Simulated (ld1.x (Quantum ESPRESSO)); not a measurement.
**A PAW potential for Nd, from input to tests**

Aim: build the potential from the settings below, then test how well it stands in for the atom: other configurations, scattering, ghost states and the plane-wave cutoff that it needs.

Method: ld1.x (Quantum ESPRESSO) 7.5, PBE, scalar-relativistic.

## Step 1: Settings

Typed settings, in words:

| Item | Value |
| --- | --- |
| element | neodymium (Nd, Z = 60) |
| type | PAW |
| frozen core | [Kr] 4d10 |
| valence charge | 14 |
| reference configuration | 4f4 5s2 5p6 5d0 6s1 6p1 |
| partial waves | 5s (bound): rcut 1.90, rcutus 2.05 bohr; 6s (bound): rcut 1.90, rcutus 2.05 bohr; 5p (bound): rcut 2.25, rcutus 2.45 bohr; 6p (bound): rcut 2.25, rcutus 2.45 bohr; 5d (bound, empty): rcut 2.60, rcutus 3.60 bohr; 5d channel at 1.3 Ry: rcut 2.60, rcutus 3.60 bohr; 4f (bound): rcut 1.45, rcutus 1.90 bohr; 4f channel at 4.97 Ry: rcut 1.45, rcutus 1.90 bohr |
| local potential | all-electron potential smoothed inside 1.70 bohr (lloc = -1) |
| core correction | Bessel-smoothed model core, default radius (core density twice the valence density) |
| augmentation charge | GAUSS, radius 1.30 bohr |

The nodes and maxima of the atom's own shells, from an earlier all-electron run, set the scale for the radii.

All-electron outer shells of the reference configuration (PBE, scalar-relativistic, ld1.x):

| shell | level (eV) | outermost node (bohr) | outermost maximum (bohr) |
| --- | --- | --- | --- |
| 4p | -227.14 | 0.32 | 0.59 |
| 4d | -117.85 | 0.29 | 0.62 |
| 5s | -41.70 | 0.72 | 1.32 |
| 5p | -23.31 | 0.77 | 1.50 |
| 6s | -4.16 | 1.77 | 3.74 |
| 4f | -2.93 | – | 0.67 |
| 5d | -2.83 | 0.88 | 2.18 |
| 6p | -1.78 | 2.12 | 4.98 |

## Step 2: Generating the potential

Nd.in

```
 &input
   title='Nd', zed=60., rel=1, dft='PBE', iswitch=3,
   config='[Xe] 4f4 5d0 6s1 6p1',
   nld=4, rlderiv=3.90, eminld=-5.0, emaxld=5.0, deld=0.02
 /
 &inputp
   pseudotype=3, lpaw=.true., tm=.true., lloc=-1, rcloc=1.70,
   nlcc=.true., new_core_ps=.true.,
   which_augfun='GAUSS', rmatch_augfun=1.30,
   file_pseudopw='Nd.UPF', file_wfcaegen='ae.wfc', file_wfcncgen='nc.wfc', file_beta='beta', file_chi='chi', file_wfcusgen='us.wfc'
 /
8
5S  1  0   2.00   0.00  1.90  2.05  0.0
6S  2  0   1.00   0.00  1.90  2.05  0.0
5P  2  1   6.00   0.00  2.25  2.45  0.0
6P  3  1   1.00   0.00  2.25  2.45  0.0
5D  3  2   0.00   0.00  2.60  3.60  0.0
5D  3  2   0.00   1.30  2.60  3.60  0.0
4F  4  3   4.00   0.00  1.45  1.90  0.0
4F  4  3   0.00   4.97  1.45  1.90  0.0
 &test
   configts(1)='4f4 5s2 5p6 5d0 6s1 6p1'
 /
```

Started as:

```
$ ld1.x < Nd.in > Nd.out
```

What the program wrote to Nd.out (without the banner and most projector matrices):

```text
     Program LD1 v.7.5
     --------------------------- All-electron run ----------------------------

     Nd
     scalar relativistic calculation

     atomic number is 60.00
     dft =PBE   lsd =0 sic =0 latt =0  beta=0.20 tr2=1.0E-14
     Exchange-correlation= PBE
                           (   1   4   3   4   0   0   0)
     mesh =1257 r(mesh) = 100.04854 a.u. xmin = -7.00 dx = 0.01250
     1 Ry =  13.60569312 eV, c = 137.03599908

     n l     nl                  e(Ry)          e(Ha)          e(eV)
     1 0     1S 1( 2.00)     -3190.2064     -1595.1032    -43404.9689
     2 0     2S 1( 2.00)      -516.0648      -258.0324     -7021.4189
     2 1     2P 1( 6.00)      -461.3163      -230.6582     -6276.5285
     3 0     3S 1( 2.00)      -112.0286       -56.0143     -1524.2270
     3 1     3P 1( 6.00)       -94.7652       -47.3826     -1289.3457
     4 0     4S 1( 2.00)       -22.3472       -11.1736      -304.0498
     4 1     4P 1( 6.00)       -16.6945        -8.3472      -227.1399
     3 2     3D 1(10.00)       -70.8265       -35.4133      -963.6437
     5 0     5S 1( 2.00)        -3.0646        -1.5323       -41.6953
     5 1     5P 1( 6.00)        -1.7131        -0.8565       -23.3072
     4 2     4D 1(10.00)        -8.6618        -4.3309      -117.8497
     4 3     4F 1( 4.00)        -0.2155        -0.1078        -2.9326
     5 2     5D 1( 0.00)        -0.2081        -0.1041        -2.8319
     6 0     6S 1( 1.00)        -0.3061        -0.1530        -4.1646
     6 1     6P 1( 1.00)        -0.1308        -0.0654        -1.7798

     final scf error:  9.2E-15 reached in  39 iterations

     Etot =  -19247.805062 Ry,   -9623.902531 Ha, -261879.728971 eV

     Ekin =   20486.930464 Ry,   10243.465232 Ha,  278738.888920 eV
     Encl =  -46743.928600 Ry,  -23371.964300 Ha, -635983.547893 eV
     Eh   =    7453.384596 Ry,    3726.692298 Ha,  101408.463544 eV
     Exc  =    -444.191522 Ry,    -222.095761 Ha,   -6043.533542 eV

     normalization and overlap integrals

     s(1S/1S) =  1.000000  <r> =   0.0236  <r2> =    0.0008  r(max) =   0.0151
     s(2S/2S) =  1.000000  <r> =   0.1010  <r2> =    0.0120  r(max) =   0.0857
     s(2P/2P) =  1.000000  <r> =   0.0888  <r2> =    0.0096  r(max) =   0.0693
     s(3S/3S) =  1.000000  <r> =   0.2663  <r2> =    0.0810  r(max) =   0.2449
     s(3P/3P) =  1.000000  <r> =   0.2645  <r2> =    0.0811  r(max) =   0.2389
     s(4S/4S) =  1.000000  <r> =   0.6073  <r2> =    0.4161  r(max) =   0.5659
     s(4P/4P) =  1.000000  <r> =   0.6432  <r2> =    0.4703  r(max) =   0.5875
     s(3D/3D) =  1.000000  <r> =   0.2417  <r2> =    0.0688  r(max) =   0.1956
     s(5S/5S) =  1.000000  <r> =   1.4726  <r2> =    2.4389  r(max) =   1.3240
     s(5P/5P) =  1.000000  <r> =   1.7250  <r2> =    3.3803  r(max) =   1.5003
     s(4D/4D) =  1.000000  <r> =   0.7071  <r2> =    0.5803  r(max) =   0.6176
     s(4F/4F) =  1.000000  <r> =   1.1169  <r2> =    1.7694  r(max) =   0.6657
     s(5D/5D) =  1.000000  <r> =   3.1377  <r2> =   12.1227  r(max) =   2.1829
     s(6S/6S) =  1.000000  <r> =   4.3549  <r2> =   21.4859  r(max) =   3.7365
     s(6P/6P) =  1.000000  <r> =   5.8867  <r2> =   39.4753  r(max) =   4.9811

     ------------------------ End of All-electron run ------------------------

     --------------------- Generating PAW atomic setup --------------------

      Generating local potential from pseudized AE potential:
      Matching radius rcloc =   1.7000

      Local pseudo, rcloc= 1.700 Estimated cut-off energy=     8.57 Ry

      Computing core charge for nlcc:

       r > 0.99 : true rho core
      Core charge pseudized with two Bessel functions
      Integrated core pseudo-charge :  23.52
      Wfc-us  5S rcutus= 2.025  Estimated cut-off energy=    12.88 Ry
      Wfc-us  6S rcutus= 2.025  Estimated cut-off energy=    24.16 Ry
      Wfc-us  5P rcutus= 2.474  Estimated cut-off energy=    13.73 Ry
      Wfc-us  6P rcutus= 2.474  Estimated cut-off energy=    24.41 Ry
      Wfc-us  5D rcutus= 3.599  Estimated cut-off energy=     8.89 Ry
      Wfc-us  5D rcutus= 3.599  Estimated cut-off energy=     8.04 Ry
      Wfc-us  4F rcutus= 1.879  Estimated cut-off energy=    45.08 Ry
      Wfc-us  4F rcutus= 1.879  Estimated cut-off energy=    44.68 Ry

     Required augmentation: GAUSS   radius:    1.300000
     Message from routine us2paw:
     GAUSS augmentation functions are ususally harder than BESSEL; use BESSEL instead unless you have discontinuity in local potential

     Estimated PAW energy = -536.793047 Ryd

     The PAW screened D coefficients
    10.86496     3.47983     0.00000     0.00000     0.00000     0.00000
     0.00000     0.00000
     3.47983     1.13320     0.00000     0.00000     0.00000     0.00000
     0.00000     0.00000
     0.00000     0.00000     1.74293     0.82051     0.00000     0.00000
     0.00000     0.00000
     0.00000     0.00000     0.82051     0.30409     0.00000     0.00000
     0.00000     0.00000
     0.00000     0.00000     0.00000     0.00000    -0.00881     0.03420
     0.00000     0.00000
     0.00000     0.00000     0.00000     0.00000     0.03420     0.22388
     0.00000     0.00000
     0.00000     0.00000     0.00000     0.00000     0.00000     0.00000
    -1.00812     0.57828
     0.00000     0.00000     0.00000     0.00000     0.00000     0.00000
     0.57828     0.61895

     The PAW descreened D coefficients (US)
    -1.16479    -0.38013     0.00000     0.00000     0.00000     0.00000
     0.00000     0.00000
    -0.38013    -0.14344     0.00000     0.00000     0.00000     0.00000
     0.00000     0.00000
     0.00000     0.00000     0.65487    -0.51217     0.00000     0.00000
     0.00000     0.00000
     0.00000     0.00000    -0.51217    -0.39019     0.00000     0.00000
     0.00000     0.00000
     0.00000     0.00000     0.00000     0.00000     3.09977     3.46205
     0.00000     0.00000
     0.00000     0.00000     0.00000     0.00000     3.46205     2.57043
     0.00000     0.00000
     0.00000     0.00000     0.00000     0.00000     0.00000     0.00000
     8.05306     3.77058
     0.00000     0.00000     0.00000     0.00000     0.00000     0.00000
     3.77058     1.28648

     ------------------- End of pseudopotential generation -------------------

     [... the all-electron block is printed once more ...]


     Computing logarithmic derivative in   3.90370
     Computing logarithmic derivative in   3.90370
     Computing the partial wave expansion
     R is outside the sphere for l=    0 j= 0.00
     R is outside the sphere for l=    0 j= 0.00
     R is outside the sphere for l=    1 j= 0.00
     R is outside the sphere for l=    1 j= 0.00
     R is outside the sphere for l=    2 j= 0.00
     R is outside the sphere for l=    2 j= 0.00
     R is outside the sphere for l=    3 j= 0.00
     R is outside the sphere for l=    3 j= 0.00

     ---------------------- Testing the pseudopotential ----------------------

     Nd
     scalar relativistic calculation

     atomic number is 60.00   valence charge is 14.00
     dft = SLA  PW   PBX  PBC   lsd =0 sic =0 latt =0  beta=0.20 tr2=1.0E-14
     mesh =1257 r(mesh) = 100.04854 xmin = -7.00 dx = 0.01250

     n l     nl             e AE (Ry)        e PS (Ry)    De AE-PS (Ry)
     4 3     4F   1( 4.00)       -0.21554       -0.21554       -0.00000
     1 0     5S   1( 2.00)       -3.06455       -3.06458        0.00003
     2 1     5P   1( 6.00)       -1.71305       -1.71307        0.00002
     3 2     5D   1( 0.00)       -0.20814       -0.20815        0.00001
     2 0     6S   1( 1.00)       -0.30609       -0.30610        0.00001
     3 1     6P   1( 1.00)       -0.13081       -0.13082        0.00001

     eps = 2.2E-15  iter =  8

     Etot =  -19247.805062 Ry,   -9623.902531 Ha, -261879.728971 eV
     Etotps =  -536.793047 Ry,    -268.396523 Ha,   -7303.441467 eV

     Ekin =     221.009232 Ry,     110.504616 Ha,    3006.983791 eV
     Encl =    -413.697786 Ry,    -206.848893 Ha,   -5628.645124 eV
     Ehrt =     100.087105 Ry,      50.043552 Ha,    1361.754432 eV
     Ecxc =    -444.191598 Ry,    -222.095799 Ha,   -6043.534566 eV
     (Ecc =     -73.655105 Ry,     -36.827552 Ha,   -1002.128750 eV)

     ---------------------- End of pseudopotential test ----------------------
```

Run time: 2.4 s. Hardware: 1 thread of Neoverse-V2, shared host. (Generation and the later configuration tests together.)

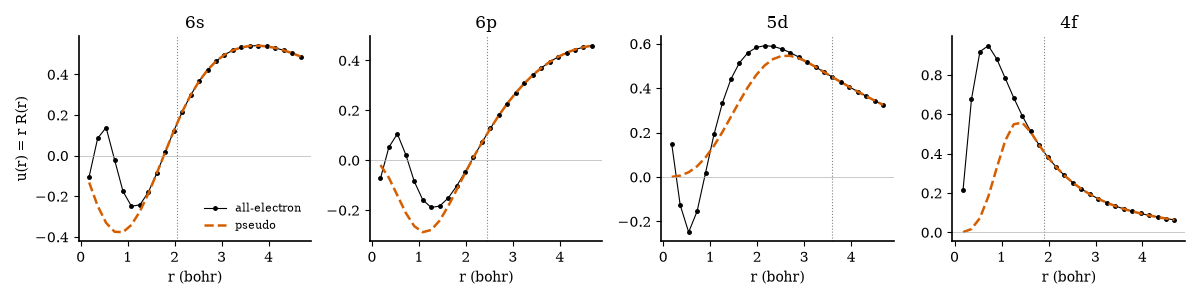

All-electron and pseudo partial waves (6s, 6p, 5d, 4f), with the matching radii dotted. The curves join 26 sampled radii, too few to resolve the innermost nodes.

## Step 3: Transferability test

Nd.test.in

```
 &input
   title='Nd', zed=60., rel=1, dft='PBE', iswitch=2,
   config='[Xe] 4f4 5d0 6s1 6p1'
 /
 &test
   file_pseudo='Nd.UPF', nconf=8,
   configts(1)='4f4 5s2 5p6 5d0 6s1 6p1',
   configts(2)='4f4 5s2 5p6 5d0 6s2 6p0',
   configts(3)='4f4 5s2 5p6 5d0 6s1 6p0',
   configts(4)='4f4 5s2 5p6 5d0 6s0 6p0',
   configts(5)='4f4 5s2 5p6 5d0 6s1.5 6p0',
   configts(6)='4f4 5s2 5p6 5d1 6s0 6p0',
   configts(7)='4f3 5s2 5p6 5d1 6s2 6p0',
   configts(8)='4f5 5s2 5p6 5d0 6s0 6p0'
 /
```

Started as:

```
$ ld1.x < Nd.test.in > Nd.test.out
```

Nd.test.out, the pseudopotential blocks:

```text
     ---------------------- Testing the pseudopotential ----------------------

     Nd
     scalar relativistic calculation

     atomic number is 60.00   valence charge is 14.00
     dft =SLA  PW   PBX  PBC   lsd =0 sic =0 latt =0  beta=0.20 tr2=1.0E-14
     mesh =1257 r(mesh) = 100.04854 xmin = -7.00 dx = 0.01250

     n l     nl             e AE (Ry)        e PS (Ry)    De AE-PS (Ry)
     4 3     4F   1( 4.00)       -0.21554       -0.21554       -0.00000
     1 0     5S   1( 2.00)       -3.06455       -3.06458        0.00003
     2 1     5P   1( 6.00)       -1.71305       -1.71307        0.00002
     3 2     5D   1( 0.00)       -0.20814       -0.20815        0.00001
     2 0     6S   1( 1.00)       -0.30609       -0.30610        0.00001
     3 1     6P   1( 1.00)       -0.13081       -0.13082        0.00001

     eps = 2.2E-15  iter =  8

     Etot =  -19247.805062 Ry,   -9623.902531 Ha, -261879.728970 eV
     Etotps =  -536.793047 Ry,    -268.396523 Ha,   -7303.441467 eV

     Ekin =     221.009232 Ry,     110.504616 Ha,    3006.983791 eV
     Encl =    -413.697786 Ry,    -206.848893 Ha,   -5628.645124 eV
     Ehrt =     100.087105 Ry,      50.043552 Ha,    1361.754432 eV
     Ecxc =    -444.191598 Ry,    -222.095799 Ha,   -6043.534566 eV
     (Ecc =     -73.655105 Ry,     -36.827552 Ha,   -1002.128750 eV)

     ---------------------- End of pseudopotential test ----------------------

     ---------------------- Testing the pseudopotential ----------------------

     Nd
     [...]
     n l     nl             e AE (Ry)        e PS (Ry)    De AE-PS (Ry)
     4 3     4F   1( 4.00)       -0.12871       -0.12910        0.00040
     1 0     5S   1( 2.00)       -2.97396       -2.97397        0.00001
     2 1     5P   1( 6.00)       -1.62347       -1.62350        0.00003
     3 2     5D   1( 0.00)       -0.14092       -0.14095        0.00003
     2 0     6S   1( 2.00)       -0.25737       -0.25739        0.00002
     3 1     6P   1( 0.00)       -0.09054       -0.09056        0.00002

     eps = 2.4E-15  iter = 19

     Etot =  -19247.976098 Ry,   -9623.988049 Ha, -261882.056035 eV
     Etotps =  -536.964160 Ry,    -268.482080 Ha,   -7305.769585 eV
     dEtot_ae =      -0.171036 Ry
     dEtot_ps =      -0.171113 Ry,   Delta E=       0.000077 Ry

     [...]
     ---------------------- End of pseudopotential test ----------------------

     ---------------------- Testing the pseudopotential ----------------------

     Nd
     [...]
     n l     nl             e AE (Ry)        e PS (Ry)    De AE-PS (Ry)
     4 3     4F   1( 4.00)       -0.56207       -0.56402        0.00194
     1 0     5S   1( 2.00)       -3.41257       -3.41192       -0.00066
     2 1     5P   1( 6.00)       -2.06109       -2.06103       -0.00006
     3 2     5D   1( 0.00)       -0.53759       -0.53782        0.00023
     2 0     6S   1( 1.00)       -0.60255       -0.60246       -0.00009
     3 1     6P   1( 0.00)       -0.38499       -0.38485       -0.00014

     eps = 1.8E-15  iter = 15

     Etot =  -19247.549946 Ry,   -9623.774973 Ha, -261876.257938 eV
     Etotps =  -536.537871 Ry,    -268.268936 Ha,   -7299.969623 eV
     dEtot_ae =       0.255116 Ry
     dEtot_ps =       0.255176 Ry,   Delta E=      -0.000060 Ry

     [...]
     ---------------------- End of pseudopotential test ----------------------

     ---------------------- Testing the pseudopotential ----------------------

     Nd
     [...]
     n l     nl             e AE (Ry)        e PS (Ry)    De AE-PS (Ry)
     4 3     4F   1( 4.00)       -1.07123       -1.07477        0.00354
     1 0     5S   1( 2.00)       -3.92700       -3.92598       -0.00103
     2 1     5P   1( 6.00)       -2.57111       -2.57111       -0.00000
     3 2     5D   1( 0.00)       -0.99726       -0.99808        0.00082
     2 0     6S   1( 0.00)       -0.98448       -0.98426       -0.00022
     3 1     6P   1( 0.00)       -0.70745       -0.70695       -0.00050

     eps = 9.0E-16  iter = 16

     Etot =  -19246.757139 Ry,   -9623.378569 Ha, -261865.471244 eV
     Etotps =  -535.744937 Ry,    -267.872469 Ha,   -7289.181205 eV
     dEtot_ae =       1.047924 Ry
     dEtot_ps =       1.048110 Ry,   Delta E=      -0.000186 Ry

     [...]
     ---------------------- End of pseudopotential test ----------------------

     ---------------------- Testing the pseudopotential ----------------------

     Nd
     [...]
     n l     nl             e AE (Ry)        e PS (Ry)    De AE-PS (Ry)
     4 3     4F   1( 4.00)       -0.33488       -0.33600        0.00112
     1 0     5S   1( 2.00)       -3.18268       -3.18231       -0.00037
     2 1     5P   1( 6.00)       -1.83202       -1.83197       -0.00005
     3 2     5D   1( 0.00)       -0.33034       -0.33042        0.00008
     2 0     6S   1( 1.50)       -0.42454       -0.42450       -0.00004
     3 1     6P   1( 0.00)       -0.23197       -0.23192       -0.00005

     eps = 3.0E-15  iter = 13

     Etot =  -19247.806210 Ry,   -9623.903105 Ha, -261879.744587 eV
     Etotps =  -536.794193 Ry,    -268.397096 Ha,   -7303.457055 eV
     dEtot_ae =      -0.001148 Ry
     dEtot_ps =      -0.001146 Ry,   Delta E=      -0.000002 Ry

     [...]
     ---------------------- End of pseudopotential test ----------------------

     ---------------------- Testing the pseudopotential ----------------------

     Nd
     [...]
     n l     nl             e AE (Ry)        e PS (Ry)    De AE-PS (Ry)
     4 3     4F   1( 4.00)       -0.43458       -0.43850        0.00392
     1 0     5S   1( 2.00)       -3.27773       -3.27444       -0.00329
     2 1     5P   1( 6.00)       -1.93466       -1.93302       -0.00164
     3 2     5D   1( 1.00)       -0.45042       -0.45048        0.00006
     2 0     6S   1( 0.00)       -0.54293       -0.54237       -0.00056
     3 1     6P   1( 0.00)       -0.34061       -0.34001       -0.00060

     eps = 3.5E-15  iter = 25

     Etot =  -19247.470955 Ry,   -9623.735477 Ha, -261875.183201 eV
     Etotps =  -536.459354 Ry,    -268.229677 Ha,   -7298.901342 eV
     dEtot_ae =       0.334108 Ry
     dEtot_ps =       0.333693 Ry,   Delta E=       0.000415 Ry

     [...]
     ---------------------- End of pseudopotential test ----------------------
```

2 tests gave no usable energy difference (4f3 5s2 5p6 5d1 6s2 6p0; 4f5 5s2 5p6 5d0 6s0 6p0); the test run stopped with "negative rho".

Excitation and ionisation energies from 4f4 5s2 5p6 5d0 6s1 6p1, with the error of the potential.

| valence configuration | charge | ΔE all-electron (eV) | error AE − PS (meV) |
| --- | --- | --- | --- |
| 4f4 5s2 5p6 5d0 6s2 6p0 | 0 | -2.327 | +1.0 |
| 4f4 5s2 5p6 5d0 6s1 6p0 | +1 | 3.471 | -0.8 |
| 4f4 5s2 5p6 5d0 6s0 6p0 | +2 | 14.258 | -2.5 |
| 4f4 5s2 5p6 5d0 6s1.5 6p0 | +0.5 | -0.016 | 0.0 |
| 4f4 5s2 5p6 5d1 6s0 6p0 | +1 | 4.546 | +5.6 |

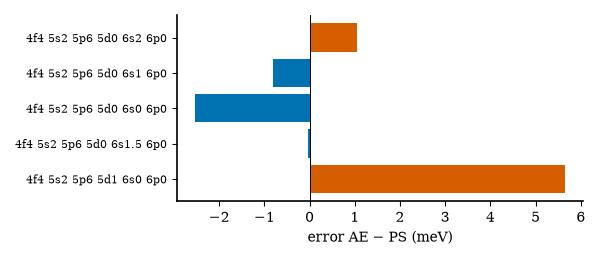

Error of the potential in each test configuration.

## Step 4: Scattering by logarithmic derivatives

Taken from the files of the generation run. The phase is arctan(r·u′/u) with u = r·R, unwrapped, with energies in Ry. A pole is an energy at which the radial function vanishes at the test radius. The pseudo phase is shifted by a multiple of π to meet the all-electron one at the reference energy. Levels narrower than the energy grid can be missing from the poles. The last column is the largest difference on the grid between −1 and +1 Ry.

```tsv
channel	radius (bohr)	reference (Ry)	poles AE	poles PS	window around the reference with phases within 0.05 rad (Ry)	largest difference near zero (rad)
s	3.90	-0.31	-3.06, 0.72, 4.95	-3.06, 0.72, 2.75	below 2.0	0.002
p	3.90	-0.13	-1.69, 1.49	-1.69, 1.49	below 3.4	0.000
d	3.90	-0.21	0.08, 2.95	0.07, 2.73	below 3.0	0.003
f	3.90	-0.22	-0.20, 1.90	-0.20, 1.90	the whole range	0.002
```

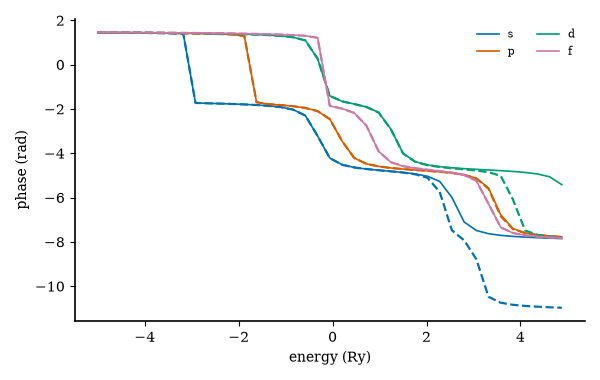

All-electron (solid) and pseudo (dashed) phases against energy.

## Step 5: Plane-wave convergence, by spherical Bessel functions

A separate test, outside the generator: the pseudo-atom's Hamiltonian at the reference potential is diagonalised in spherical Bessel functions j_l(qr) that vanish at 20 bohr, with q² up to the cutoff.

All-electron valence levels (Ry): 5s -3.0646, 6s -0.3061, 5p -1.7130, 6p -0.1308, 5d -0.2081, 4f -0.2155. The lowest levels of each channel (Ry) by cutoff; the last column sums, over occupied levels, occupation times the distance from the level at 400 Ry. A positive value at high cutoff is not a bound level.

| cutoff (Ry) | s #1 | s #2 | p #1 | p #2 | d #1 | f #1 | Σ f·Δε (mRy) |
| --- | --- | --- | --- | --- | --- | --- | --- |
| 8 | -3.0487 | -0.3045 | -1.6911 | -0.1220 | -0.2080 | 0.0685 | 1310.3 |
| 12 | -3.0635 | -0.3059 | -1.7117 | -0.1273 | -0.2081 | 0.0681 | 1148.7 |
| 15 | -3.0644 | -0.3060 | -1.7128 | -0.1297 | -0.2081 | 0.0668 | 1132.7 |
| 21 | -3.0645 | -0.3061 | -1.7129 | -0.1307 | -0.2082 | 0.0657 | 1126.0 |
| 30 | -3.0646 | -0.3061 | -1.7130 | -0.1308 | -0.2082 | -0.1820 | 134.4 |
| 35 | -3.0646 | -0.3061 | -1.7131 | -0.1308 | -0.2082 | -0.2136 | 7.9 |
| 45 | -3.0646 | -0.3061 | -1.7131 | -0.1308 | -0.2082 | -0.2146 | 4.0 |
| 55 | -3.0646 | -0.3061 | -1.7131 | -0.1308 | -0.2082 | -0.2152 | 1.2 |
| 60 | -3.0646 | -0.3061 | -1.7131 | -0.1308 | -0.2082 | -0.2154 | 0.6 |
| 80 | -3.0646 | -0.3061 | -1.7131 | -0.1308 | -0.2082 | -0.2155 | 0.2 |
| 400 | -3.0646 | -0.3061 | -1.7131 | -0.1308 | -0.2082 | -0.2156 | 0.0 |

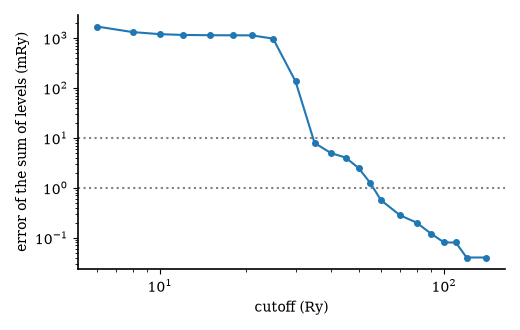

Occupation-weighted error of the valence levels against the cutoff; the dotted lines mark 10 and 1 mRy.

The sum stays within 10 mRy from 35 Ry and within 1 mRy from 60 Ry. The sum leaves out empty levels, which can need more. Ghost test: no level below the all-electron spectrum of its channel (s, p, d, f tested).

## Step 6: Outcome

| quantity | value |
| --- | --- |
| cutoffs for 10 and 1 mRy, occupied levels | 35 Ry and 60 Ry |
| bound ghosts | none found |
| largest test error (AE − PS) | +5.6 meV, for 4f4 5s2 5p6 5d1 6s0 6p0 (2 tests unsolved) |
| largest phase difference near zero energy, channels read | 0.003 rad |
| lowest eigenvalue of the overlap (Bessel basis) | 0.011 (p) |

By total energies transferability is good where solved: the largest error is 5.6 meV on 4.5 eV, for 4f4 5s2 5p6 5d1 6s0 6p0. The test run broke off, so later configurations gave nothing; the verdict rests on few tests. By its cutoff, 35 Ry for the looser tolerance, it is soft on the atom at that tolerance. The slowest occupied level is 4f: taken alone it needs 50 Ry to come within 1 mRy, against 18 Ry for 6p. No bound ghost shows below the valence levels. Near zero energy the phases of the channels with partial waves agree within 0.003 rad. All of this concerns the isolated atom, not yet a solid.
